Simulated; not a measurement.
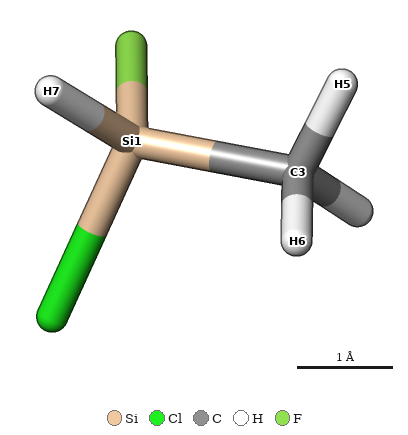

**Figure 1.** The starting structure (stick view, seen at a tilt; atoms are numbered from 1 in the order of the input). Bond lengths as drawn: Cl–Si 2.12 Å, C–H 1.10 Å, C–Si 1.87 Å, F–Si 1.63 Å and H–Si 1.45 Å.

## CH$_{4}$ClFSi: molecular dynamics (part 1 of 3)

The run: molecular dynamics of CH$_{4}$ClFSi. Method and program: RKS r2SCAN-D4/STO-3G.

It belongs to a series of runs on one base structure; here: dynamics from the start. Figures and captions count atoms from 1; the log counts them from 0 in places.

What the program printed:
```
Engine: dft, x86_64-unknown-linux-gnu
Functional definition: r2SCAN
  parameter k0 = 0.174
  parameter k1 = 0.065
  parameter a1 = 4.9479
  exchange = r2scan_x(k0 = k0, k1 = k1, a1 = a1)
  correlation = r2scan_c
428 factors; integrals over basis functions are off by at most 1.2e-5 eV
mean field evaluation 1: about -23937.6029 eV, gradient 2.4e1 eV
mean field evaluation 2: about -23937.1459 eV, gradient 2.9e1 eV
mean field evaluation 4: about -23939.8929 eV, gradient 1.0e0 eV
mean field evaluation 8: about -23939.8443 eV, gradient 8.6e-3 eV
mean field -23939.84428809 eV, -879.7730505781 hartree, gradient 5.4e-6 eV, S^2 0.000000; 0 other end points of the search recorded, 0 dependent functions left out
the calculation of the forces begins
reference -23939.84429303 eV, -879.7730507595 hartree; 25, 25 occupied and 7, 7 virtual orbitals, 428 factors
md step     0: t =     0.00 fs  T =   300.0 K (target 300.0 K)  F+E_penalty+E_count = -23939.88215725 eV  E_kin = 0.232668 eV  conserved = -23939.64948925 eV  (20 SCF iters)
these checks for a lower state are left out or cut short: starts, cluster_reference, orbital_swaps, neighbouring_geometries, increment
428 factors; integrals over basis functions are off by at most 1.1e-5 eV
mean field evaluation 16: about -23939.8353 eV, gradient 1.0e-1 eV
mean field -23939.83537673 eV, -879.7727230915 hartree, gradient 5.9e-6 eV, S^2 0.000000; 0 other end points of the search recorded, 0 dependent functions left out
the calculation of the forces begins
reference -23939.83538166 eV, -879.7727232728 hartree; 25, 25 occupied and 7, 7 virtual orbitals, 428 factors
md step     1: t =     0.50 fs  T =   288.7 K (target 300.0 K)  F+E_penalty+E_count = -23939.87324099 eV  E_kin = 0.223932 eV  conserved = -23939.64930894 eV  (26 SCF iters)
[... from here on the SCF iterations and repeated set-up lines of each step are left out, up to the last step ...]
md step     2: t =     1.00 fs  T =   258.3 K (target 300.0 K)  F+E_penalty+E_count = -23939.84915722 eV  E_kin = 0.200340 eV  conserved = -23939.64881792 eV  (24 SCF iters)
md step     3: t =     1.50 fs  T =   218.4 K (target 300.0 K)  F+E_penalty+E_count = -23939.81758262 eV  E_kin = 0.169378 eV  conserved = -23939.64820672 eV  (24 SCF iters)
md step     4: t =     2.00 fs  T =   180.9 K (target 300.0 K)  F+E_penalty+E_count = -23939.78803925 eV  E_kin = 0.140323 eV  conserved = -23939.64772203 eV  (25 SCF iters)
md step     5: t =     2.50 fs  T =   155.4 K (target 300.0 K)  F+E_penalty+E_count = -23939.76807644 eV  E_kin = 0.120534 eV  conserved = -23939.64755410 eV  (18 SCF iters)
md step     6: t =     3.00 fs  T =   145.2 K (target 300.0 K)  F+E_penalty+E_count = -23939.76034260 eV  E_kin = 0.112620 eV  conserved = -23939.64774172 eV  (18 SCF iters)
md step     7: t =     3.50 fs  T =   146.8 K (target 300.0 K)  F+E_penalty+E_count = -23939.76197464 eV  E_kin = 0.113845 eV  conserved = -23939.64815946 eV  (18 SCF iters)
md step     8: t =     4.00 fs  T =   152.1 K (target 300.0 K)  F+E_penalty+E_count = -23939.76649337 eV  E_kin = 0.117939 eV  conserved = -23939.64859711 eV  (18 SCF iters)
md step     9: t =     4.50 fs  T =   152.5 K (target 300.0 K)  F+E_penalty+E_count = -23939.76705403 eV  E_kin = 0.118252 eV  conserved = -23939.64886238 eV  (24 SCF iters)
md step    10: t =     5.00 fs  T =   142.7 K (target 300.0 K)  F+E_penalty+E_count = -23939.75947484 eV  E_kin = 0.110704 eV  conserved = -23939.64884968 eV  (24 SCF iters)
md step    11: t =     5.50 fs  T =   123.1 K (target 300.0 K)  F+E_penalty+E_count = -23939.74393598 eV  E_kin = 0.095473 eV  conserved = -23939.64856230 eV  (18 SCF iters)
md step    12: t =     6.00 fs  T =    99.2 K (target 300.0 K)  F+E_penalty+E_count = -23939.72493776 eV  E_kin = 0.076948 eV  conserved = -23939.64810809 eV  (18 SCF iters)
md step    13: t =     6.50 fs  T =    80.0 K (target 300.0 K)  F+E_penalty+E_count = -23939.70957975 eV  E_kin = 0.062044 eV  conserved = -23939.64767220 eV  (18 SCF iters)
md step    14: t =     7.00 fs  T =    73.9 K (target 300.0 K)  F+E_penalty+E_count = -23939.70463996 eV  E_kin = 0.057341 eV  conserved = -23939.64745292 eV  (18 SCF iters)
md step    15: t =     7.50 fs  T =    85.2 K (target 300.0 K)  F+E_penalty+E_count = -23939.71349991 eV  E_kin = 0.066106 eV  conserved = -23939.64756749 eV  (18 SCF iters)
md step    16: t =     8.00 fs  T =   111.6 K (target 300.0 K)  F+E_penalty+E_count = -23939.73435144 eV  E_kin = 0.086569 eV  conserved = -23939.64798463 eV  (18 SCF iters)
md step    17: t =     8.50 fs  T =   144.9 K (target 300.0 K)  F+E_penalty+E_count = -23939.76069485 eV  E_kin = 0.112402 eV  conserved = -23939.64853472 eV  (18 SCF iters)
md step    18: t =     9.00 fs  T =   174.4 K (target 300.0 K)  F+E_penalty+E_count = -23939.78394556 eV  E_kin = 0.135243 eV  conserved = -23939.64899693 eV  (24 SCF iters)
md step    19: t =     9.50 fs  T =   190.9 K (target 300.0 K)  F+E_penalty+E_count = -23939.79685958 eV  E_kin = 0.148020 eV  conserved = -23939.64919670 eV  (21 SCF iters)
md step    20: t =    10.00 fs  T =   190.4 K (target 300.0 K)  F+E_penalty+E_count = -23939.79627226 eV  E_kin = 0.147631 eV  conserved = -23939.64906751 eV  (24 SCF iters)
md step    21: t =    10.50 fs  T =   175.3 K (target 300.0 K)  F+E_penalty+E_count = -23939.78415481 eV  E_kin = 0.135980 eV  conserved = -23939.64866905 eV  (25 SCF iters)
md step    22: t =    11.00 fs  T =   153.5 K (target 300.0 K)  F+E_penalty+E_count = -23939.76667691 eV  E_kin = 0.119067 eV  conserved = -23939.64816835 eV  (19 SCF iters)
md step    23: t =    11.50 fs  T =   134.7 K (target 300.0 K)  F+E_penalty+E_count = -23939.75159181 eV  E_kin = 0.104429 eV  conserved = -23939.64777992 eV  (18 SCF iters)
md step    24: t =    12.00 fs  T =   126.3 K (target 300.0 K)  F+E_penalty+E_count = -23939.74491474 eV  E_kin = 0.097918 eV  conserved = -23939.64767045 eV  (18 SCF iters)
md step    25: t =    12.50 fs  T =   130.5 K (target 300.0 K)  F+E_penalty+E_count = -23939.74836089 eV  E_kin = 0.101220 eV  conserved = -23939.64787344 eV  (18 SCF iters)
md step    26: t =    13.00 fs  T =   143.6 K (target 300.0 K)  F+E_penalty+E_count = -23939.75881102 eV  E_kin = 0.111332 eV  conserved = -23939.64827620 eV  (18 SCF iters)
md step    27: t =    13.50 fs  T =   157.6 K (target 300.0 K)  F+E_penalty+E_count = -23939.77002601 eV  E_kin = 0.122215 eV  conserved = -23939.64868330 eV  (18 SCF iters)
md step    28: t =    14.00 fs  T =   164.7 K (target 300.0 K)  F+E_penalty+E_count = -23939.77566133 eV  E_kin = 0.127705 eV  conserved = -23939.64891162 eV  (24 SCF iters)
md step    29: t =    14.50 fs  T =   160.3 K (target 300.0 K)  F+E_penalty+E_count = -23939.77214478 eV  E_kin = 0.124328 eV  conserved = -23939.64885827 eV  (24 SCF iters)
md step    30: t =    15.00 fs  T =   145.6 K (target 300.0 K)  F+E_penalty+E_count = -23939.76031396 eV  E_kin = 0.112909 eV  conserved = -23939.64853098 eV  (18 SCF iters)
md step    31: t =    15.50 fs  T =   126.9 K (target 300.0 K)  F+E_penalty+E_count = -23939.74529431 eV  E_kin = 0.098449 eV  conserved = -23939.64804897 eV  (18 SCF iters)
md step    32: t =    16.00 fs  T =   113.8 K (target 300.0 K)  F+E_penalty+E_count = -23939.73460250 eV  E_kin = 0.088265 eV  conserved = -23939.64761291 eV  (18 SCF iters)
md step    33: t =    16.50 fs  T =   114.7 K (target 300.0 K)  F+E_penalty+E_count = -23939.73500124 eV  E_kin = 0.088919 eV  conserved = -23939.64742885 eV  (18 SCF iters)
md step    34: t =    17.00 fs  T =   133.0 K (target 300.0 K)  F+E_penalty+E_count = -23939.74932148 eV  E_kin = 0.103144 eV  conserved = -23939.64760401 eV  (18 SCF iters)
md step    35: t =    17.50 fs  T =   165.4 K (target 300.0 K)  F+E_penalty+E_count = -23939.77483068 eV  E_kin = 0.128275 eV  conserved = -23939.64808127 eV  (18 SCF iters)
md step    36: t =    18.00 fs  T =   202.6 K (target 300.0 K)  F+E_penalty+E_count = -23939.80411032 eV  E_kin = 0.157094 eV  conserved = -23939.64866767 eV  (18 SCF iters)
md step    37: t =    18.50 fs  T =   233.0 K (target 300.0 K)  F+E_penalty+E_count = -23939.82801724 eV  E_kin = 0.180685 eV  conserved = -23939.64913506 eV  (24 SCF iters)
md step    38: t =    19.00 fs  T =   247.4 K (target 300.0 K)  F+E_penalty+E_count = -23939.83923201 eV  E_kin = 0.191888 eV  conserved = -23939.64931738 eV  (24 SCF iters)
md step    39: t =    19.50 fs  T =   242.2 K (target 300.0 K)  F+E_penalty+E_count = -23939.83488432 eV  E_kin = 0.187871 eV  conserved = -23939.64916086 eV  (24 SCF iters)
md step    40: t =    20.00 fs  T =   220.5 K (target 300.0 K)  F+E_penalty+E_count = -23939.81742152 eV  E_kin = 0.171005 eV  conserved = -23939.64873167 eV  (21 SCF iters)
md step    41: t =    20.50 fs  T =   190.6 K (target 300.0 K)  F+E_penalty+E_count = -23939.79356165 eV  E_kin = 0.147831 eV  conserved = -23939.64819639 eV  (18 SCF iters)
md step    42: t =    21.00 fs  T =   163.1 K (target 300.0 K)  F+E_penalty+E_count = -23939.77166207 eV  E_kin = 0.126490 eV  conserved = -23939.64777032 eV  (18 SCF iters)
md step    43: t =    21.50 fs  T =   146.3 K (target 300.0 K)  F+E_penalty+E_count = -23939.75836170 eV  E_kin = 0.113448 eV  conserved = -23939.64762990 eV  (18 SCF iters)
md step    44: t =    22.00 fs  T =   142.9 K (target 300.0 K)  F+E_penalty+E_count = -23939.75586001 eV  E_kin = 0.110865 eV  conserved = -23939.64782528 eV  (18 SCF iters)
md step    45: t =    22.50 fs  T =   149.4 K (target 300.0 K)  F+E_penalty+E_count = -23939.76114675 eV  E_kin = 0.115843 eV  conserved = -23939.64825217 eV  (18 SCF iters)
md step    46: t =    23.00 fs  T =   157.3 K (target 300.0 K)  F+E_penalty+E_count = -23939.76759314 eV  E_kin = 0.121960 eV  conserved = -23939.64870843 eV  (18 SCF iters)
md step    47: t =    23.50 fs  T =   157.7 K (target 300.0 K)  F+E_penalty+E_count = -23939.76807837 eV  E_kin = 0.122297 eV  conserved = -23939.64898988 eV  (25 SCF iters)
md step    48: t =    24.00 fs  T =   145.1 K (target 300.0 K)  F+E_penalty+E_count = -23939.75818218 eV  E_kin = 0.112551 eV  conserved = -23939.64897150 eV  (25 SCF iters)
md step    49: t =    24.50 fs  T =   119.9 K (target 300.0 K)  F+E_penalty+E_count = -23939.73816858 eV  E_kin = 0.092979 eV  conserved = -23939.64864709 eV  (25 SCF iters)
md step    50: t =    25.00 fs  T =    88.3 K (target 300.0 K)  F+E_penalty+E_count = -23939.71309119 eV  E_kin = 0.068510 eV  conserved = -23939.64813369 eV  (19 SCF iters)
md step    51: t =    25.50 fs  T =    60.5 K (target 300.0 K)  F+E_penalty+E_count = -23939.69094581 eV  E_kin = 0.046931 eV  conserved = -23939.64763801 eV  (18 SCF iters)
md step    52: t =    26.00 fs  T =    46.1 K (target 300.0 K)  F+E_penalty+E_count = -23939.67943756 eV  E_kin = 0.035737 eV  conserved = -23939.64737521 eV  (18 SCF iters)
md step    53: t =    26.50 fs  T =    50.2 K (target 300.0 K)  F+E_penalty+E_count = -23939.68265797 eV  E_kin = 0.038920 eV  conserved = -23939.64746123 eV  (18 SCF iters)
md step    54: t =    27.00 fs  T =    71.2 K (target 300.0 K)  F+E_penalty+E_count = -23939.69929576 eV  E_kin = 0.055232 eV  conserved = -23939.64784991 eV  (18 SCF iters)
md step    55: t =    27.50 fs  T =   101.6 K (target 300.0 K)  F+E_penalty+E_count = -23939.72331756 eV  E_kin = 0.078832 eV  conserved = -23939.64836498 eV  (19 SCF iters)
md step    56: t =    28.00 fs  T =   131.3 K (target 300.0 K)  F+E_penalty+E_count = -23939.74665878 eV  E_kin = 0.101868 eV  conserved = -23939.64879786 eV  (18 SCF iters)
md step    57: t =    28.50 fs  T =   151.7 K (target 300.0 K)  F+E_penalty+E_count = -23939.76247165 eV  E_kin = 0.117640 eV  conserved = -23939.64899696 eV  (18 SCF iters)
md step    58: t =    29.00 fs  T =   158.6 K (target 300.0 K)  F+E_penalty+E_count = -23939.76753974 eV  E_kin = 0.122973 eV  conserved = -23939.64890926 eV  (25 SCF iters)
md step    59: t =    29.50 fs  T =   153.6 K (target 300.0 K)  F+E_penalty+E_count = -23939.76314810 eV  E_kin = 0.119087 eV  conserved = -23939.64858503 eV  (25 SCF iters)
md step    60: t =    30.00 fs  T =   142.9 K (target 300.0 K)  F+E_penalty+E_count = -23939.75429415 eV  E_kin = 0.110831 eV  conserved = -23939.64816262 eV  (18 SCF iters)
md step    61: t =    30.50 fs  T =   134.8 K (target 300.0 K)  F+E_penalty+E_count = -23939.74750543 eV  E_kin = 0.104546 eV  conserved = -23939.64782620 eV  (18 SCF iters)
md step    62: t =    31.00 fs  T =   135.7 K (target 300.0 K)  F+E_penalty+E_count = -23939.74796409 eV  E_kin = 0.105265 eV  conserved = -23939.64773237 eV  (21 SCF iters)
md step    63: t =    31.50 fs  T =   147.5 K (target 299.2 K)  F+E_penalty+E_count = -23939.75709497 eV  E_kin = 0.114374 eV  conserved = -23939.64793137 eV  (18 SCF iters)
md step    64: t =    32.00 fs  T =   166.2 K (target 297.7 K)  F+E_penalty+E_count = -23939.77180020 eV  E_kin = 0.128873 eV  conserved = -23939.64833670 eV  (18 SCF iters)
md step    65: t =    32.50 fs  T =   183.9 K (target 296.1 K)  F+E_penalty+E_count = -23939.78579194 eV  E_kin = 0.142661 eV  conserved = -23939.64876651 eV  (25 SCF iters)
md step    66: t =    33.00 fs  T =   192.4 K (target 294.6 K)  F+E_penalty+E_count = -23939.79239974 eV  E_kin = 0.149252 eV  conserved = -23939.64902879 eV  (25 SCF iters)
md step    67: t =    33.50 fs  T =   186.6 K (target 293.1 K)  F+E_penalty+E_count = -23939.78756831 eV  E_kin = 0.144703 eV  conserved = -23939.64899790 eV  (26 SCF iters)
md step    68: t =    34.00 fs  T =   167.0 K (target 291.5 K)  F+E_penalty+E_count = -23939.77182820 eV  E_kin = 0.129536 eV  conserved = -23939.64866072 eV  (26 SCF iters)
md step    69: t =    34.50 fs  T =   140.4 K (target 290.0 K)  F+E_penalty+E_count = -23939.75047783 eV  E_kin = 0.108922 eV  conserved = -23939.64813321 eV  (19 SCF iters)
md step    70: t =    35.00 fs  T =   117.2 K (target 288.4 K)  F+E_penalty+E_count = -23939.73174864 eV  E_kin = 0.090874 eV  conserved = -23939.64762969 eV  (18 SCF iters)
md step    71: t =    35.50 fs  T =   107.0 K (target 286.9 K)  F+E_penalty+E_count = -23939.72345501 eV  E_kin = 0.082989 eV  conserved = -23939.64737824 eV  (18 SCF iters)
md step    72: t =    36.00 fs  T =   114.8 K (target 285.3 K)  F+E_penalty+E_count = -23939.72948977 eV  E_kin = 0.089060 eV  conserved = -23939.64750076 eV  (19 SCF iters)
md step    73: t =    36.50 fs  T =   138.3 K (target 283.8 K)  F+E_penalty+E_count = -23939.74795954 eV  E_kin = 0.107273 eV  conserved = -23939.64794232 eV  (18 SCF iters)
md step    74: t =    37.00 fs  T =   168.9 K (target 282.3 K)  F+E_penalty+E_count = -23939.77200713 eV  E_kin = 0.130983 eV  conserved = -23939.64850694 eV  (18 SCF iters)
md step    75: t =    37.50 fs  T =   195.5 K (target 280.7 K)  F+E_penalty+E_count = -23939.79280558 eV  E_kin = 0.151594 eV  conserved = -23939.64896665 eV  (24 SCF iters)
md step    76: t =    38.00 fs  T =   208.9 K (target 279.2 K)  F+E_penalty+E_count = -23939.80310933 eV  E_kin = 0.162011 eV  conserved = -23939.64915850 eV  (24 SCF iters)
md step    77: t =    38.50 fs  T =   205.3 K (target 277.6 K)  F+E_penalty+E_count = -23939.79985627 eV  E_kin = 0.159206 eV  conserved = -23939.64902591 eV  (24 SCF iters)
md step    78: t =    39.00 fs  T =   187.2 K (target 276.1 K)  F+E_penalty+E_count = -23939.78509838 eV  E_kin = 0.145152 eV  conserved = -23939.64862223 eV  (25 SCF iters)
md step    79: t =    39.50 fs  T =   162.5 K (target 274.5 K)  F+E_penalty+E_count = -23939.76515997 eV  E_kin = 0.126011 eV  conserved = -23939.64809612 eV  (24 SCF iters)
md step    80: t =    40.00 fs  T =   141.6 K (target 273.0 K)  F+E_penalty+E_count = -23939.74825982 eV  E_kin = 0.109788 eV  conserved = -23939.64765708 eV  (18 SCF iters)
md step    81: t =    40.50 fs  T =   133.0 K (target 271.5 K)  F+E_penalty+E_count = -23939.74122437 eV  E_kin = 0.103129 eV  conserved = -23939.64749874 eV  (18 SCF iters)
md step    82: t =    41.00 fs  T =   139.8 K (target 269.9 K)  F+E_penalty+E_count = -23939.74650041 eV  E_kin = 0.108420 eV  conserved = -23939.64770359 eV  (21 SCF iters)
md step    83: t =    41.50 fs  T =   158.1 K (target 268.4 K)  F+E_penalty+E_count = -23939.76090957 eV  E_kin = 0.122587 eV  conserved = -23939.64818875 eV  (18 SCF iters)
md step    84: t =    42.00 fs  T =   178.4 K (target 266.8 K)  F+E_penalty+E_count = -23939.77693921 eV  E_kin = 0.138344 eV  conserved = -23939.64873924 eV  (24 SCF iters)
md step    85: t =    42.50 fs  T =   190.1 K (target 265.3 K)  F+E_penalty+E_count = -23939.78606471 eV  E_kin = 0.147407 eV  conserved = -23939.64910894 eV  (24 SCF iters)
md step    86: t =    43.00 fs  T =   185.9 K (target 263.8 K)  F+E_penalty+E_count = -23939.78257010 eV  E_kin = 0.144208 eV  conserved = -23939.64912875 eV  (24 SCF iters)
md step    87: t =    43.50 fs  T =   165.6 K (target 262.2 K)  F+E_penalty+E_count = -23939.76618349 eV  E_kin = 0.128469 eV  conserved = -23939.64877851 eV  (24 SCF iters)
md step    88: t =    44.00 fs  T =   136.0 K (target 260.7 K)  F+E_penalty+E_count = -23939.74238646 eV  E_kin = 0.105508 eV  conserved = -23939.64820082 eV  (18 SCF iters)
md step    89: t =    44.50 fs  T =   108.3 K (target 259.1 K)  F+E_penalty+E_count = -23939.72015252 eV  E_kin = 0.084031 eV  conserved = -23939.64765570 eV  (19 SCF iters)
md step    90: t =    45.00 fs  T =    93.2 K (target 257.6 K)  F+E_penalty+E_count = -23939.70793753 eV  E_kin = 0.072255 eV  conserved = -23939.64739356 eV  (18 SCF iters)
md step    91: t =    45.50 fs  T =    95.7 K (target 256.0 K)  F+E_penalty+E_count = -23939.70983577 eV  E_kin = 0.074196 eV  conserved = -23939.64751924 eV  (18 SCF iters)
md step    92: t =    46.00 fs  T =   113.6 K (target 254.5 K)  F+E_penalty+E_count = -23939.72394265 eV  E_kin = 0.088071 eV  conserved = -23939.64794154 eV  (18 SCF iters)
md step    93: t =    46.50 fs  T =   138.7 K (target 253.0 K)  F+E_penalty+E_count = -23939.74368671 eV  E_kin = 0.107541 eV  conserved = -23939.64844727 eV  (18 SCF iters)
md step    94: t =    47.00 fs  T =   161.0 K (target 251.4 K)  F+E_penalty+E_count = -23939.76107432 eV  E_kin = 0.124827 eV  conserved = -23939.64882682 eV  (24 SCF iters)
md step    95: t =    47.50 fs  T =   172.7 K (target 249.9 K)  F+E_penalty+E_count = -23939.76998205 eV  E_kin = 0.133918 eV  conserved = -23939.64895588 eV  (24 SCF iters)
md step    96: t =    48.00 fs  T =   171.0 K (target 248.3 K)  F+E_penalty+E_count = -23939.76819471 eV  E_kin = 0.132601 eV  conserved = -23939.64881071 eV  (24 SCF iters)
md step    97: t =    48.50 fs  T =   158.5 K (target 246.8 K)  F+E_penalty+E_count = -23939.75785115 eV  E_kin = 0.122929 eV  conserved = -23939.64845355 eV  (24 SCF iters)
md step    98: t =    49.00 fs  T =   142.2 K (target 245.2 K)  F+E_penalty+E_count = -23939.74447140 eV  E_kin = 0.110276 eV  conserved = -23939.64801563 eV  (18 SCF iters)
md step    99: t =    49.50 fs  T =   130.6 K (target 243.7 K)  F+E_penalty+E_count = -23939.73485906 eV  E_kin = 0.101275 eV  conserved = -23939.64766932 eV  (18 SCF iters)
md step   100: t =    50.00 fs  T =   130.4 K (target 242.2 K)  F+E_penalty+E_count = -23939.73438123 eV  E_kin = 0.101152 eV  conserved = -23939.64757014 eV  (18 SCF iters)
md step   101: t =    50.50 fs  T =   143.6 K (target 240.6 K)  F+E_penalty+E_count = -23939.74455927 eV  E_kin = 0.111391 eV  conserved = -23939.64778075 eV  (18 SCF iters)
md step   102: t =    51.00 fs  T =   166.1 K (target 239.1 K)  F+E_penalty+E_count = -23939.76211934 eV  E_kin = 0.128816 eV  conserved = -23939.64822617 eV  (18 SCF iters)
md step   103: t =    51.50 fs  T =   189.2 K (target 237.5 K)  F+E_penalty+E_count = -23939.78016265 eV  E_kin = 0.146726 eV  conserved = -23939.64871855 eV  (22 SCF iters)
md step   104: t =    52.00 fs  T =   203.4 K (target 236.0 K)  F+E_penalty+E_count = -23939.79107353 eV  E_kin = 0.157715 eV  conserved = -23939.64903879 eV  (26 SCF iters)
md step   105: t =    52.50 fs  T =   202.4 K (target 234.4 K)  F+E_penalty+E_count = -23939.78991228 eV  E_kin = 0.156971 eV  conserved = -23939.64903421 eV  (25 SCF iters)
md step   106: t =    53.00 fs  T =   186.5 K (target 232.9 K)  F+E_penalty+E_count = -23939.77681492 eV  E_kin = 0.144626 eV  conserved = -23939.64868062 eV  (26 SCF iters)
md step   107: t =    53.50 fs  T =   162.6 K (target 231.4 K)  F+E_penalty+E_count = -23939.75733581 eV  E_kin = 0.126076 eV  conserved = -23939.64811062 eV  (25 SCF iters)
md step   108: t =    54.00 fs  T =   141.8 K (target 229.8 K)  F+E_penalty+E_count = -23939.74035007 eV  E_kin = 0.109942 eV  conserved = -23939.64757463 eV  (18 SCF iters)
```

The r2SCAN-D4/STO-3G dynamics run behind this (8 atoms in its input) took 3.3 min of wall time on one thread of AMD EPYC 9R45 (Zen 5), with a peak memory of 0.13 GiB. The command was `dft run input.yaml --threads 1 --pin off --max-ram 2048MiB --backend cpu --events-out ev --progress --plain --runs-dir out`. The host was shared, and the program was a development build.
